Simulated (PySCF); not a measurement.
# One shape, several levels: triplet CO2

We compute a comparison of 6 runs (U-wB97M-V/cc-pVTZ, UB2PLYP/cc-pVTZ, UB3LYP/cc-pVTZ, UBHLYP/cc-pVTZ, UM06-L/cc-pVTZ, UPBE/cc-pVTZ) of triplet CO2. Input form: a Python script.

The calculation is run with PySCF 2.14.0.

6 further runs of the same task are left out: 6 set aside as unsound or not needed.

## Step 1: The molecule

CO2 has 3 atoms, charge 0, and is taken as a triplet. SMILES of the parent species: `O=C=O`. The shape is that of a GFN2-xTB optimisation. That shape belongs to the parent species and isn't relaxed for this state.

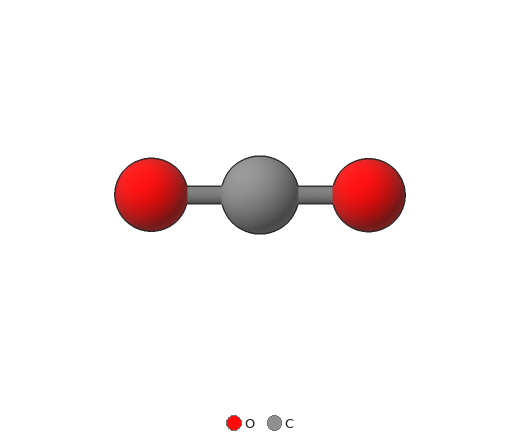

Viewed from a chosen angle; oxygen red, carbon grey.

## Step 2: The energy at U-wB97M-V/cc-pVTZ (run 1)

Contents of job.py:

```python
from pyscf import gto, dft

mol = gto.Mole()
mol.atom = [
    ('O', (0.367370, -1.079490, 0.087210)),
    ('C', (0.000170, 0.000090, 0.000100)),
    ('O', (-0.367540, 1.079400, -0.087300)),
]
mol.verbose = 3
mol.spin = 2
mol.basis = 'cc-pvtz'
mol.charge = 0
mol.max_memory = 1860
mol.build()

mf = dft.UKS(mol)
mf.xc = 'wb97m-v'
mf.conv_tol = 1e-10
mf.grids.level = 5
mf.nlcgrids.level = 1
mf.kernel()
if not mf.converged:
    mf = mf.newton().run(mf.mo_coeff, mf.mo_occ)

e_tot = mf.e_tot
print('E = %.10f Eh' % e_tot)
```

Command:

```bash
$ OMP_NUM_THREADS=1 python job.py
```

What it wrote:

```text
WARN: HOMO 0.0650742039271518 >= LUMO -0.459706304823618

WARN: HOMO -0.163383462313934 >= LUMO -0.183012082065423

WARN: HOMO -0.157486572284144 >= LUMO -0.168701742426478

WARN: HOMO -0.16093809930093 >= LUMO -0.170374196012192

WARN: HOMO -0.160034523471648 >= LUMO -0.168846516878002

WARN: HOMO -0.160252355429625 >= LUMO -0.168704349429134

WARN: HOMO -0.160285719665124 >= LUMO -0.168583907011932

WARN: HOMO -0.160415020204571 >= LUMO -0.168403667172463

WARN: HOMO -0.16043602897987 >= LUMO -0.168511605110593

WARN: HOMO -0.160293229457393 >= LUMO -0.168644786833521

WARN: HOMO -0.16033766058364 >= LUMO -0.168605050773845

WARN: HOMO -0.160342488118806 >= LUMO -0.168598207933611

WARN: HOMO -0.160340203379981 >= LUMO -0.168597491651013

WARN: HOMO -0.160341328765744 >= LUMO -0.168598593865665

WARN: HOMO -0.160340331721578 >= LUMO -0.168597875546501

WARN: HOMO -0.16034028650629 >= LUMO -0.168598142770485

WARN: HOMO -0.16034037715534 >= LUMO -0.168598099078821

converged SCF energy = -188.298197743003  <S^2> = 2.0037751  2S+1 = 3.0025157
E = -188.2981977430 Eh
```

Run time: 76 s. Hardware: 1 thread of Arm Neoverse V1, shared host; peak memory 0.49 GiB.

## Step 3: The energy at UB2PLYP/cc-pVTZ (run 2)

Contents of run.py:

```python
from pyscf import gto, dft, mp

mol = gto.Mole()
mol.atom = '''
O      0.367370    -1.079490     0.087210
C      0.000170     0.000090     0.000100
O     -0.367540     1.079400    -0.087300
'''
mol.spin = 2
mol.max_memory = 1860
mol.basis = 'cc-pvtz'
mol.verbose = 3
mol.charge = 0
mol.build()

mf = dft.UKS(mol, xc='0.53*HF + 0.47*B88, 0.73*LYP')
mf.grids.level = 5
mf.conv_tol = 1e-10
mf.kernel()
if not mf.converged:
    mf = mf.newton().run(mf.mo_coeff, mf.mo_occ)

pt = mp.MP2(mf, frozen=3).run()
energy = mf.e_tot + 0.27 * pt.e_corr
print('PT2 part  %.8f' % (0.27 * pt.e_corr))
print('E(%s) = %.9f' % ('B2PLYP', energy))
```

Command:

```bash
$ OMP_NUM_THREADS=1 python run.py
```

What it wrote:

```text
WARN: HOMO 0.0563333242261801 >= LUMO -0.45872584132899

WARN: HOMO -0.152228758663229 >= LUMO -0.189699858029162

WARN: HOMO -0.132243732365968 >= LUMO -0.199735287275221

WARN: HOMO -0.130845115454933 >= LUMO -0.177606816386671

WARN: HOMO -0.135661314173896 >= LUMO -0.178558390859457

WARN: HOMO -0.134856273656402 >= LUMO -0.176125718179316

WARN: HOMO -0.135470195452092 >= LUMO -0.175670391182345

WARN: HOMO -0.136406498521131 >= LUMO -0.174933327386663

WARN: HOMO -0.1369945566976 >= LUMO -0.174523838617823

WARN: HOMO -0.135747688567998 >= LUMO -0.175539204172814

WARN: HOMO -0.135908465866308 >= LUMO -0.175463460620797

WARN: HOMO -0.13586909791832 >= LUMO -0.175504457175421

WARN: HOMO -0.135857447268359 >= LUMO -0.175507795547569

WARN: HOMO -0.135893358958738 >= LUMO -0.175491716120018

WARN: HOMO -0.13588175248878 >= LUMO -0.175497392889401

WARN: HOMO -0.135879218521316 >= LUMO -0.175499498949959

WARN: HOMO -0.135878418195992 >= LUMO -0.175498776602362

WARN: HOMO -0.135878348779931 >= LUMO -0.175498575287888

WARN: HOMO -0.135878468218632 >= LUMO -0.175498601184632

converged SCF energy = -188.045167092646  <S^2> = 2.0095725  2S+1 = 3.0063749
E(UMP2) = -188.70900714542  E_corr = -0.663840052774274
E(SCS-UMP2) = -188.684438565478  E_corr = -0.639271472831762
PT2 part  -0.17923681
E(B2PLYP) = -188.224403907
```

Wall time 24 s (1 thread of Arm Neoverse V1, shared host); peak memory 0.44 GiB.

Run 3 isn't shown in full; the table further down has it.

## Step 4: The energy at UBHLYP/cc-pVTZ (run 4)

Contents of geometry.xyz:

```xyz
3
CO2
O      0.367370    -1.079490     0.087210
C      0.000170     0.000090     0.000100
O     -0.367540     1.079400    -0.087300
```

Contents of calc.py:

```python
from pyscf import gto, dft

system = gto.Mole()
system.atom = 'geometry.xyz'
system.verbose = 4
system.charge = 0
system.spin = 2
system.basis = 'cc-pvtz'
system.max_memory = 1860
system.build()

mf = dft.UKS(system, xc='bhandhlyp')
mf.conv_tol = 1e-10
mf.grids.level = 5
mf.kernel()
if not mf.converged:
    mf = mf.newton().run(mf.mo_coeff, mf.mo_occ)

etot = mf.e_tot
print('E(%s) = %.9f' % ('BHLYP', etot))
```

Command:

```bash
$ OMP_NUM_THREADS=1 python calc.py
```

What it wrote:

```text
PySCF version 2.14.0

[INPUT] num. atoms = 3
[INPUT] num. electrons = 22
[INPUT] charge = 0
[INPUT] spin (= nelec alpha-beta = 2S) = 2
[INPUT] symmetry False subgroup None
[INPUT] Mole.unit = angstrom
[INPUT] Symbol           X                Y                Z      unit          X                Y                Z       unit  Magmom
[INPUT]  1 O      0.367370000000  -1.079490000000   0.087210000000 AA    0.694228686381  -2.039940454207   0.164803015323 Bohr   0.0
[INPUT]  2 C      0.000170000000   0.000090000000   0.000100000000 AA    0.000321253441   0.000170075351   0.000188972612 Bohr   0.0
[INPUT]  3 O     -0.367540000000   1.079400000000  -0.087300000000 AA   -0.694549939823   2.039770378856  -0.164973090675 Bohr   0.0

nuclear repulsion = 59.2289582621296
number of shells = 27
number of NR pGTOs = 126
number of NR cGTOs = 90
basis = cc-pvtz
ecp = {}

[... 34 lines left out ...]
[... the frontier-level lines of each cycle are left out ...]
[... 7 lines left out ...]
[... 11 lines left out ...]
[... 11 lines left out ...]
[... 11 lines left out ...]
[... 11 lines left out ...]
[... 11 lines left out ...]
[... 11 lines left out ...]
[... 5 lines left out ...]

cycle= 15 E= -188.260792197348  delta_E= -5.35e-09  |g|= 1.28e-05  |ddm|= 0.000769


cycle= 16 E= -188.260792198683  delta_E= -1.33e-09  |g|= 6.07e-06  |ddm|= 0.000473


cycle= 17 E= -188.260792198927  delta_E= -2.44e-10  |g|= 4.02e-06  |ddm|= 0.000166


cycle= 18 E= -188.260792198955  delta_E= -2.88e-11  |g|= 1.89e-06  |ddm|= 4.21e-05


Extra cycle  E= -188.260792198957  delta_E= -1.71e-12  |g|= 2.51e-06  |ddm|= 5.96e-06
converged SCF energy = -188.260792198957  <S^2> = 2.0087568  2S+1 = 3.0058322
E(BHLYP) = -188.260792199
```

Wall time 25 s (1 thread of Arm Neoverse V1, shared host); peak memory 0.44 GiB.

Run 5 isn't shown in full; the table further down has it.

## Step 5: A single-point energy at UPBE/cc-pVTZ (run 6)

Contents of start.xyz:

```xyz
3

O      0.367370    -1.079490     0.087210
C      0.000170     0.000090     0.000100
O     -0.367540     1.079400    -0.087300
```

Contents of job.py:

```python
from pyscf import gto, dft

system = gto.Mole()
system.atom = 'start.xyz'
system.spin = 2
system.max_memory = 1860
system.verbose = 3
system.basis = 'cc-pvtz'
system.build()

ks = dft.UKS(system)
ks.xc = 'pbe'
ks.grids.level = 5
ks.conv_tol = 1e-10
ks.kernel()
if not ks.converged:
    ks = ks.newton().run(ks.mo_coeff, ks.mo_occ)

energy = ks.e_tot
print('Final energy', energy)
```

Command:

```bash
$ OMP_NUM_THREADS=1 python job.py
```

What it wrote:

```text
WARN: HOMO -0.024608900306196 >= LUMO -0.411994319965285

WARN: HOMO 0.00666866550962553 >= LUMO -0.227608915588865

WARN: HOMO -0.0135149973150774 >= LUMO -0.295647325757216

WARN: HOMO -0.0324098734754319 >= LUMO -0.305590678585812

WARN: HOMO -0.0269793549881285 >= LUMO -0.300202444678703

WARN: HOMO -0.0270023652956919 >= LUMO -0.300129734924926

WARN: HOMO -0.0270311115227528 >= LUMO -0.300127592513117

WARN: HOMO -0.027049953408385 >= LUMO -0.300120890780351

WARN: HOMO -0.0270509742226448 >= LUMO -0.300123023266176

WARN: HOMO -0.0270498276338245 >= LUMO -0.300122213450711

WARN: HOMO -0.0270498617803767 >= LUMO -0.300122129293912

WARN: HOMO -0.0270503815211001 >= LUMO -0.300122707007414

converged SCF energy = -188.162659223361  <S^2> = 2.0030045  2S+1 = 3.0020024
Final energy -188.1626592233606
```

Run time: 15 s. Hardware: 1 thread of Arm Neoverse V1, shared host; peak memory 0.44 GiB.

## Step 6: The series

| run | level | nlc grid | frozen core orbitals | energy (Eh) | dipole moment (D) | HOMO energy (eV) | ⟨S²⟩ | wall time |
| --- | --- | --- | --- | --- | --- | --- | --- | --- |
| 1 | U-wB97M-V/cc-pVTZ | 1 | – | -188.298198 | 0.01 | -4.36 | 2.004 | 76 s |
| 2 | UB2PLYP/cc-pVTZ | – | 3 | -188.224404 | 0.01 | -3.70 | 2.010 | 24 s |
| 3 | UB3LYP/cc-pVTZ | – | – | -188.356383 | 0.01 | -2.03 | 2.005 | 19 s |
| 4 | UBHLYP/cc-pVTZ | – | – | -188.260792 | 0.01 | -3.71 | 2.009 | 25 s |
| 5 | UM06-L/cc-pVTZ | – | – | -188.324070 | 0.00 | -0.59 | 2.007 | 58 s |
| 6 | UPBE/cc-pVTZ | – | – | -188.162659 | 0.01 | -0.74 | 2.003 | 15 s |

## Step 7: What came out

| quantity | value |
| --- | --- |
| run 6: total energy | -188.16266 Eh |
| run 6: dipole moment | 0.01 D |
| run 6: HOMO energy (highest over α and β) | -0.74 eV |
| run 6: ⟨S²⟩ | 2.003 |

What this shows: Totals of different functionals can't be ranked against each other. All runs together took 3.6 min, the longest 76 s.
